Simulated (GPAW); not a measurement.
## Arsenene monolayer: simulated STM images

What would a tunnelling microscope show on arsenene monolayer?

Program: GPAW 26.7.0. Level of theory: GPAW, PAW setups; layer in a repeated cell with vacuum, relaxation of atoms and in-plane cell, in the first sound run; inputs show where later runs differ. Results are calculated unless marked as measured.

**1. Set-up**

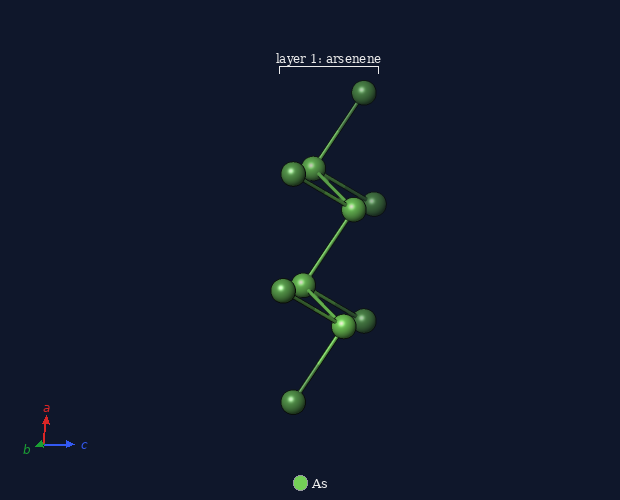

The starting structure, seen from the side, with the c axis across the page (arsenic green). 2×1×1 cells are drawn. Some periodic images of atoms are drawn too.

The cell holds 2 atoms: 2 As. Cell: a = 3.610 Å, b = 3.610 Å, c = 19.400 Å, α = 90.0°, β = 90.0°, γ = 120.0°. Vacuum lies along c.

Coordinates:

```cif
data_structure
_symmetry_space_group_name_H-M 'P 1'
_symmetry_Int_Tables_number 1
_cell_length_a 3.6100
_cell_length_b 3.6100
_cell_length_c 19.4000
_cell_angle_alpha 90.000
_cell_angle_beta 90.000
_cell_angle_gamma 120.000
_cell_volume 218.95
loop_
_atom_site_label
_atom_site_type_symbol
_atom_site_fract_x
_atom_site_fract_y
_atom_site_fract_z
_atom_site_occupancy
As1 As 0.66667 0.33333 0.46392 1
As2 As 0.33333 0.66667 0.53608 1
```

**2. Relaxing the atoms**

Forces are removed first; all later runs use this geometry.

Contents of run.py:

```python
import json
import numpy as np
from ase import Atoms
from ase.filters import FrechetCellFilter
from ase.optimize import BFGS
from gpaw import GPAW, PW

slab = Atoms(
    ['As', 'As'],
    positions=[
        [1.80500, 1.04212, 9.00000],
        [-0.00000, 2.08423, 10.40000]],
    cell=[[3.61, 0.0, 0.0], [-1.805, 3.12635, 0.0], [0.0, 0.0, 19.4]],
    pbc=[True, True, True])

slab.calc = GPAW(mode=PW(600), xc='PBE', kpts={'size': (9, 9, 1), 'gamma': True},
                 occupations={'name': 'fermi-dirac', 'width': 0.05}, nbands='160%',
                 convergence={'density': 1e-05}, maxiter=200,
                 symmetry={'tolerance': 1e-3}, txt='slab.txt')
result = {}
# The in-plane cell is free; stress needs a cell that repeats along all three vectors
path = []
opt = BFGS(FrechetCellFilter(slab, mask=[1, 1, 0, 0, 0, 1]), maxstep=0.2)
opt.attach(lambda: path.append((slab.get_potential_energy(), slab.positions.tolist(), slab.get_forces().tolist())))
result['relaxed'] = bool(opt.run(fmax=0.02, steps=45))
result['path'] = path
result['cell'] = slab.cell.tolist()
print('in-plane lattice', slab.cell.cellpar().round(4)[[0, 1, 5]])
energy = slab.get_potential_energy()
fermi = slab.calc.get_fermi_level()
v = slab.calc.get_electrostatic_potential().mean((0, 1)) - fermi
n = slab.calc.get_pseudo_density().mean((0, 1))
L = slab.cell[2, 2]
z = np.arange(len(v)) * L / len(v)
low, high = slab.positions[:, 2].min(), slab.positions[:, 2].max()
below, above = np.interp([low - 6.8, high + 6.8], z, v)
slopes = [np.interp(x, z, np.gradient(v, z)) for x in (low - 6.8, high + 6.8)]
eps = np.array([[slab.calc.get_eigenvalues(k, s) for k in range(len(slab.calc.get_ibz_k_points()))]
                for s in range(slab.calc.get_number_of_spins())]) - fermi
top, bottom = eps[eps < 0].max(), eps[eps > 0].min()
dipole = slab.get_dipole_moment()[2]
print(f'energy {energy:.4f} eV, Fermi level {fermi:.4f} eV, dipole {dipole:.5f} e A')
print(f'potential 6.8 A off the faces, from the Fermi level: lower {below:.4f} eV, upper {above:.4f} eV')
print(f'slope of the potential there: lower {slopes[0]:.5f}, upper {slopes[1]:.5f} eV/A')
print(f'nearest levels on the mesh: {top:.4f} and {bottom:.4f} eV')
print('magnetic moment', round(slab.get_magnetic_moment(), 3))
result.update(energy=energy, fermi=fermi, dipole=dipole, below=below, above=above, slopes=slopes, edges=[top, bottom],
              z=z.tolist(), v=v.tolist(), n=n.tolist(), positions=slab.positions.tolist(),
              forces=slab.get_forces(apply_constraint=False).tolist(), moments=slab.get_magnetic_moments().tolist())
json.dump(result, open('result.json', 'w'))
```

On the command line:

```console
OMP_NUM_THREADS=1 OPENBLAS_NUM_THREADS=1 python run.py
```

Output:

```text
Step          Energy          fmax
BFGS:    0       -9.316497        0.062855
BFGS:    1       -9.316603        0.037482
BFGS:    2       -9.316663        0.001661
in-plane lattice [  3.6081   3.6081 120.    ]
energy -9.3167 eV, Fermi level -2.3486 eV, dipole -0.00004 e A
potential 6.8 A off the faces, from the Fermi level: lower 4.5877 eV, upper 4.5877 eV
slope of the potential there: lower -0.00002, upper 0.00002 eV/A
nearest levels on the mesh: -0.7856 and 0.8407 eV
magnetic moment 0.0
```

Run time: 24 s. Hardware: 1 thread of Arm Neoverse V2, shared host; peak memory 0.25 GiB.

Numbers from this step:

* dipole along the normal: -4.48e-5 e·Å
* levels nearest the Fermi level on the mesh: -0.7856, 0.8407 eV from the Fermi level

Electrostatic potential energy of an electron (without an applied field's), less the Fermi level, planar mean against z:

| z (Å) | electrostatic potential energy of an electron (without an applied field's), less the Fermi level, planar mean (eV) |
| --- | --- |
| 0 | 4.59 |
| 1 | 4.59 |
| 2 | 4.59 |
| 3 | 4.59 |
| 4 | 4.59 |
| 5 | 4.59 |
| 6 | 4.58 |
| 7 | 4.42 |
| 8 | 1.95 |
| 9 | -14.3 |
| 10 | -9.49 |
| 11 | -2.88 |
| 12 | 4.08 |
| 13 | 4.55 |
| 14 | 4.59 |
| 15 | 4.59 |
| 16 | 4.59 |
| 17 | 4.59 |
| 18 | 4.59 |
| 19 | 4.59 |

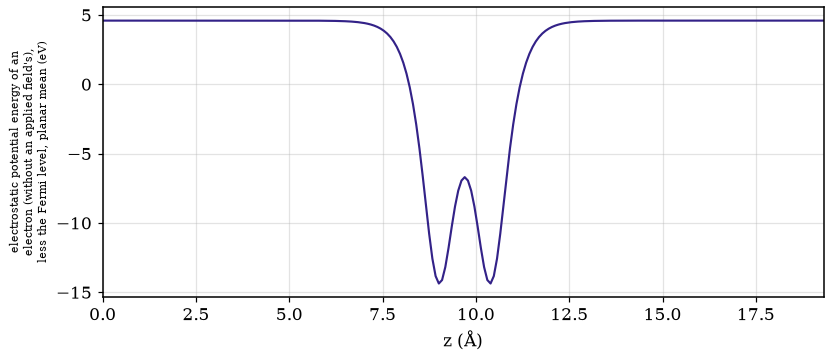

Electrostatic potential energy of an electron (without an applied field's), less the Fermi level, planar mean, plotted against z.

The pseudo valence density, planar mean oscillates, so the rows of the table below give means over windows of 2 Å about each position, cut where the curve ends. Its maxima inside the range that stand out by 2 % of the span (Å: e/Å³): 8.5: 0.247, 9.7: 0.387, 10.9: 0.247. Its minima: 9.0: 0.158, 10.4: 0.158.

The pseudo valence density, planar mean by z; means over each step:

| z (Å) | pseudo valence density, planar mean (e/Å³) |
| --- | --- |
| 4 | 6.4e-6 |
| 6 | 0.00133 |
| 8 | 0.115 |
| 10 | 0.274 |
| 12 | 0.0528 |
| 14 | 2.6e-4 |
| 16 | 1.3e-6 |

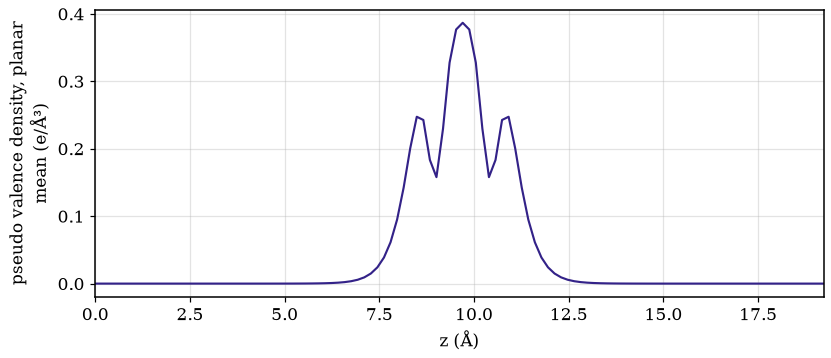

Pseudo valence density, planar mean against z.

The relaxation lowered the energy of the cell by 1.7e-4 eV (energies extrapolated to zero smearing; the optimiser's log prints free energies). The largest force left on a free atom is 0.0010 eV/Å.

**3. The slab's potential**

The work function is the vacuum plateau of the electrostatic potential less the Fermi level; a dipole layer lets the two faces have plateaus of their own.

This step: GPAW, PAW setups; slab in vacuum (GPAW 26.7.0).

Contents of run.py:

```python
import json
import numpy as np
from ase import Atoms
from ase.dft.stm import STM
from gpaw import GPAW, PW

slab = Atoms(
    ['As', 'As'],
    positions=[
        [1.80404, 1.04157, 9.00000],
        [-0.00000, 2.08313, 10.39551]],
    cell=[[3.60809, -0.0, 0.0], [-1.80404, 3.12469, 0.0], [0.0, 0.0, 19.3955]],
    pbc=[True, True, False])

slab.calc = GPAW(mode=PW(400), xc='PBE', kpts={'size': (9, 9, 1), 'gamma': True},
                 occupations={'name': 'fermi-dirac', 'width': 0.05}, nbands='160%',
                 convergence={'density': 1e-05}, maxiter=200,
                 poissonsolver={'dipolelayer': 'xy'},
                 symmetry={'tolerance': 1e-3}, txt='slab.txt')
result = {}
energy = slab.get_potential_energy()
fermi = slab.calc.get_fermi_level()
v = slab.calc.get_electrostatic_potential().mean((0, 1)) - fermi
n = slab.calc.get_pseudo_density().mean((0, 1))
L = slab.cell[2, 2]
z = np.arange(len(v)) * L / len(v)
low, high = slab.positions[:, 2].min(), slab.positions[:, 2].max()
below, above = np.interp([low - 6.8, high + 6.8], z, v)
slopes = [np.interp(x, z, np.gradient(v, z)) for x in (low - 6.8, high + 6.8)]
eps = np.array([[slab.calc.get_eigenvalues(k, s) for k in range(len(slab.calc.get_ibz_k_points()))]
                for s in range(slab.calc.get_number_of_spins())]) - fermi
top, bottom = eps[eps < 0].max(), eps[eps > 0].min()
dipole = slab.get_dipole_moment()[2]
print(f'energy {energy:.4f} eV, Fermi level {fermi:.4f} eV, dipole {dipole:.5f} e A')
print(f'potential 6.8 A off the faces, from the Fermi level: lower {below:.4f} eV, upper {above:.4f} eV')
print(f'slope of the potential there: lower {slopes[0]:.5f}, upper {slopes[1]:.5f} eV/A')
print(f'nearest levels on the mesh: {top:.4f} and {bottom:.4f} eV')
print('magnetic moment', round(slab.get_magnetic_moment(), 3))
result.update(energy=energy, fermi=fermi, dipole=dipole, below=below, above=above, slopes=slopes, edges=[top, bottom],
              z=z.tolist(), v=v.tolist(), n=n.tolist(), positions=slab.positions.tolist(),
              forces=slab.get_forces(apply_constraint=False).tolist(), moments=slab.get_magnetic_moments().tolist())

# Images need the states of the whole zone, up to time reversal
slab.calc = slab.calc.fixed_density(symmetry={'point_group': False}, txt='states.txt', nbands='280%',
                                    convergence={'bands': 'CBM+2.3'})
stm = STM(slab)
result['stm'] = []
for bias in [-1.5, 2.0]:
    height = high + 3.5
    current = stm.get_averaged_current(bias, height)
    x, y, h = stm.scan(bias, current)
    i, f = divmod(height / L * stm.ldos.shape[2], 1)
    I = abs((1 - f) * stm.ldos[:, :, int(i)] + f * stm.ldos[:, :, int(i) + 1])
    print(f'bias {bias} V: mean current at 3.5 A {current:.4e}, corrugation {np.ptp(h):.4f} A')
    result['stm'].append(dict(bias=bias, current=current, h=(h - high).tolist(), I=I.tolist()))
json.dump(result, open('result.json', 'w'))
```

Output:

```text
energy -9.3153 eV, Fermi level -2.3478 eV, dipole 0.00002 e A
potential 6.8 A off the faces, from the Fermi level: lower 4.5879 eV, upper 4.5868 eV
slope of the potential there: lower -0.00002, upper 0.00002 eV/A
nearest levels on the mesh: -0.7857 and 0.8407 eV
magnetic moment 0.0
bias -1.5 V: mean current at 3.5 A 4.3901e-05, corrugation 0.2190 A
bias 2.0 V: mean current at 3.5 A 1.0830e-04, corrugation 0.0892 A
```

The job ended after 23 s (1 thread; peak memory 0.24 GiB).

Numbers from this step:

* dipole along the normal: 2.17e-5 e·Å
* levels nearest the Fermi level on the mesh: -0.7857, 0.8407 eV from the Fermi level
* upper work function: 4.587 eV
* lower work function: 4.588 eV
* corrugation -1.5: 0.2190 Å
* corrugation 2: 0.08923 Å
* upper ionisation energy: 5.372 eV

Table of electrostatic potential energy of an electron (without an applied field's), less the Fermi level, planar mean by z:

| z (Å) | electrostatic potential energy of an electron (without an applied field's), less the Fermi level, planar mean (eV) |
| --- | --- |
| 0 | 4.59 |
| 1 | 4.59 |
| 2 | 4.59 |
| 3 | 4.59 |
| 4 | 4.59 |
| 5 | 4.59 |
| 6 | 4.58 |
| 7 | 4.42 |
| 8 | 1.93 |
| 9 | -14.2 |
| 10 | -9.53 |
| 11 | -2.86 |
| 12 | 4.08 |
| 13 | 4.55 |
| 14 | 4.58 |
| 15 | 4.59 |
| 16 | 4.59 |
| 17 | 4.59 |
| 18 | 4.59 |
| 19 | 4.59 |

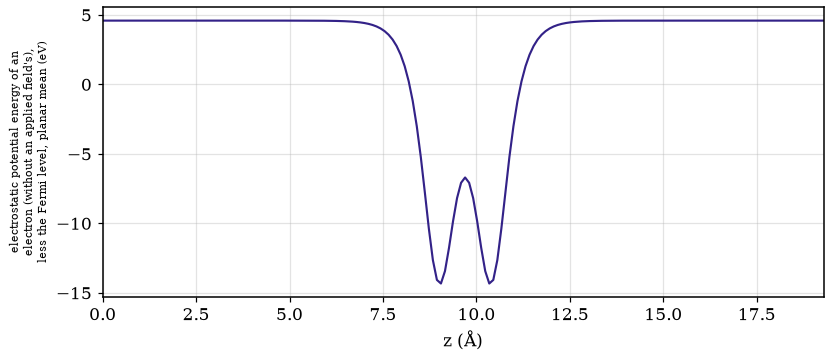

Electrostatic potential energy of an electron (without an applied field's), less the Fermi level, planar mean, plotted against z.

The pseudo valence density, planar mean oscillates, so the rows of the table below give means over windows of 1 Å about each position, cut where the curve ends. Its maxima inside the range that stand out by 2 % of the span (Å: e/Å³): 8.6: 0.250, 9.7: 0.387, 10.8: 0.250. Its minima: 9.1: 0.168, 10.3: 0.168.

Table of pseudo valence density, planar mean by z; means over each step:

| z (Å) | pseudo valence density, planar mean (e/Å³) |
| --- | --- |
| 4 | 3.2e-6 |
| 5 | 4.6e-5 |
| 6 | 6.5e-4 |
| 7 | 0.0100 |
| 8 | 0.119 |
| 9 | 0.239 |
| 10 | 0.303 |
| 11 | 0.184 |
| 12 | 0.0297 |
| 13 | 0.00185 |
| 14 | 1.3e-4 |
| 15 | 9.3e-6 |

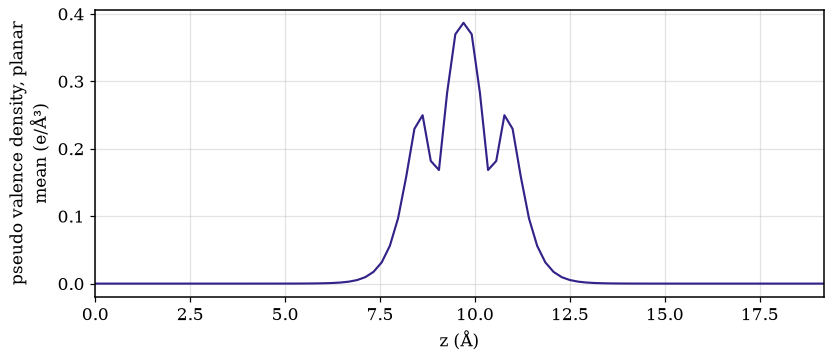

Pseudo valence density, planar mean, plotted against z.

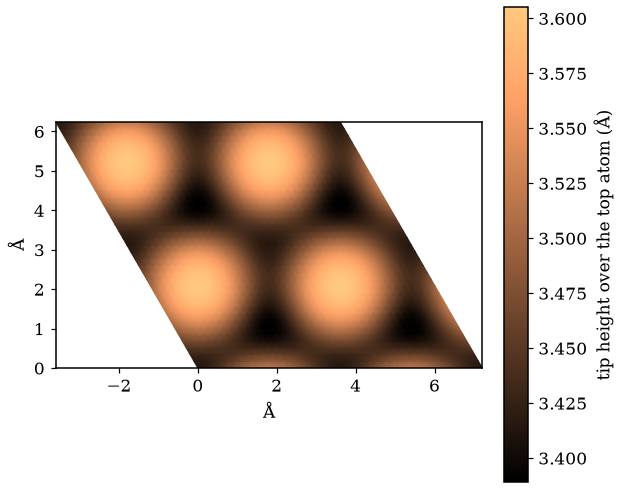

Tip height over the top atom over a1 and a2. Sample bias -1.5 V, constant current at the mean current 3.5 Å over the top atom. The cell is repeated, with its origin at the lower left corner.

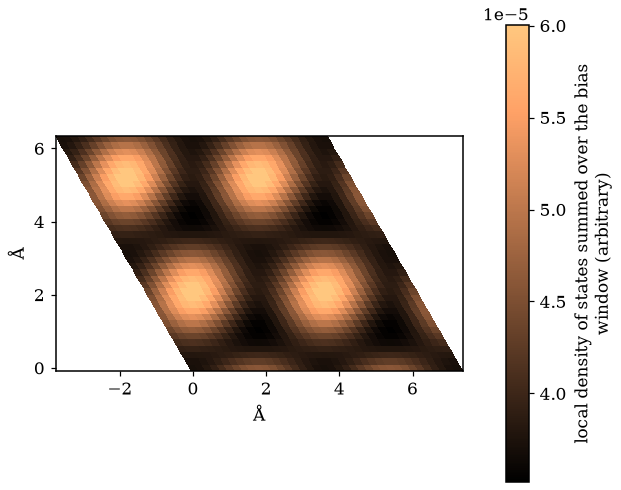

Local density of states summed over the bias window over a1 and a2. Sample bias -1.5 V, constant height 3.5 Å over the top atom. The cell is repeated, with its origin at the lower left corner.

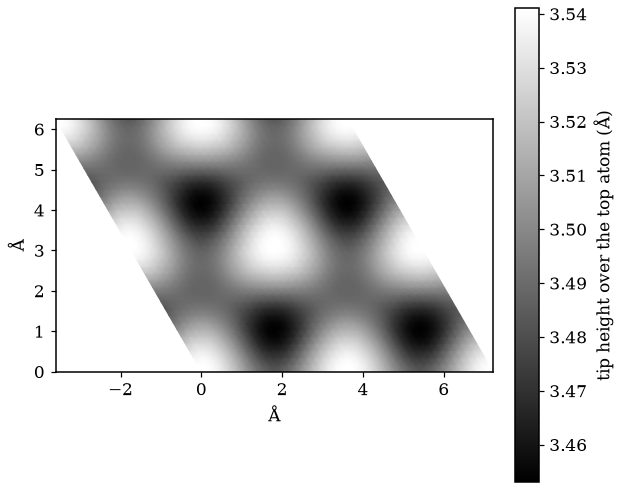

Tip height over the top atom over a1 and a2. Sample bias 2 V, constant current at the mean current 3.5 Å over the top atom. The cell is repeated, with its origin at the lower left corner.

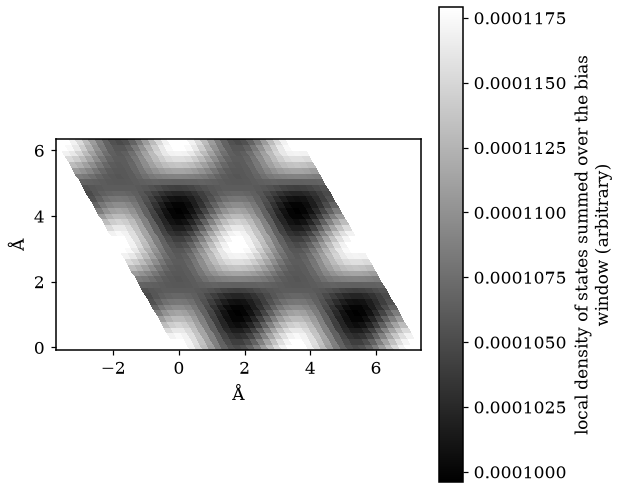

Local density of states summed over the bias window over a1 and a2. Sample bias 2 V, constant height 3.5 Å over the top atom. The cell is repeated, with its origin at the lower left corner.

The layer is gapped, so the Fermi level lies somewhere inside the gap, set by smearing and numerics, and these work functions are no property of the material; the band edges below the vacuum level are. The potential is flat to 2.2e-5 eV/Å where it is read, so the vacuum is wide enough.

**4. A changed run**

One more run, with changed settings.

run.py: that of step 3 with these lines changed.

```diff
@@ -3,4 +3,4 @@
 from ase import Atoms
-from ase.dft.stm import STM
 from gpaw import GPAW, PW
+from gpaw.external import ConstantElectricField
 
@@ -16,4 +16,5 @@
                  occupations={'name': 'fermi-dirac', 'width': 0.05}, nbands='160%',
-                 convergence={'density': 1e-05}, maxiter=200,
+                 convergence={'density': 1e-05}, maxiter=75,
                  poissonsolver={'dipolelayer': 'xy'},
+                 external=ConstantElectricField(3.0, [0, 0, 1]),
                  symmetry={'tolerance': 1e-3}, txt='slab.txt')
@@ -41,16 +42,2 @@
               forces=slab.get_forces(apply_constraint=False).tolist(), moments=slab.get_magnetic_moments().tolist())
-
-# Images need the states of the whole zone, up to time reversal
-slab.calc = slab.calc.fixed_density(symmetry={'point_group': False}, txt='states.txt', nbands='280%',
-                                    convergence={'bands': 'CBM+2.3'})
-stm = STM(slab)
-result['stm'] = []
-for bias in [-1.5, 2.0]:
-    height = high + 3.5
-    current = stm.get_averaged_current(bias, height)
-    x, y, h = stm.scan(bias, current)
-    i, f = divmod(height / L * stm.ldos.shape[2], 1)
-    I = abs((1 - f) * stm.ldos[:, :, int(i)] + f * stm.ldos[:, :, int(i) + 1])
-    print(f'bias {bias} V: mean current at 3.5 A {current:.4e}, corrugation {np.ptp(h):.4f} A')
-    result['stm'].append(dict(bias=bias, current=current, h=(h - high).tolist(), I=I.tolist()))
 json.dump(result, open('result.json', 'w'))
```

Output:

```text
energy -11.3444 eV, Fermi level -7.0896 eV, dipole 1.64237 e A
potential 6.8 A off the faces, from the Fermi level: lower 24.6879 eV, upper 0.1953 eV
slope of the potential there: lower -1.93402, upper 0.03220 eV/A
nearest levels on the mesh: -0.0321 and 0.1018 eV
magnetic moment 0.0
```

The job ended after 52 s (1 thread; peak memory 0.2 GiB).

The run finished. A setting was moved off its sound value on purpose, so it serves as a test and not as the result.

The fault put into the input: a field far too strong (field = 3.0).

The two runs compared:

| quantity | this run | sound run | difference |
| --- | --- | --- | --- |
| dipole along the normal (e·Å) | 1.6424 | 2.173e-5 | 1.64 |

One result that differs is the dipole along the normal, 1.64 e·Å against 2.2e-5 e·Å.

**5. What came out**

```yaml
work_function_both_faces_fermi_level_placed_in_the_gap_by_the_smearing: 4.59 eV
ionisation_energy_from_the_upper_face_highest_filled_level_on_the_mesh: 5.37 eV
electron_affinity_from_the_upper_face_lowest_empty_kohn_sham_level_on_the_mesh: 3.75 eV
dipole_along_the_normal: 2.2e-5 e Å, near the numerical noise
corrugation_at_minus_1p5_v: 0.219 Å
corrugation_at_2_v: 0.0892 Å
```

In words: The corrugation at constant current is largest at -1.5 V, where the tip height varies by 0.22 Å over the cell. Negative sample bias images filled states, positive bias empty ones. The levels nearest the Fermi level on the mesh lie 1.63 eV apart, so the slab is gapped there: the smearing puts the Fermi level inside the gap, and from either face the ionisation energy is the work function plus 0.79 eV. Both are Kohn-Sham levels on the mesh, and semilocal gaps are too small, so the affinity tends to come out too large and the ionisation energy too small. The images are of Tersoff-Hamann type: an s-wave tip, no tip-sample forces, heights closer than in a microscope. Biases count from a Fermi level whose place in the gap is arbitrary, so only their reach past the band edges has a meaning. The layer's cell and atoms come from the relaxation; spin-orbit coupling and temperature are left out.

[Logs are printed without paths, hosts, clocks, repeated set-up lines and the standing remarks that a program may print on its own settings, such as how far it seeks lower states.]

[Hosts, paths, dates, database ids (printed as entryN), source tags and the programs' standing remarks are cut or masked in the printed files.]
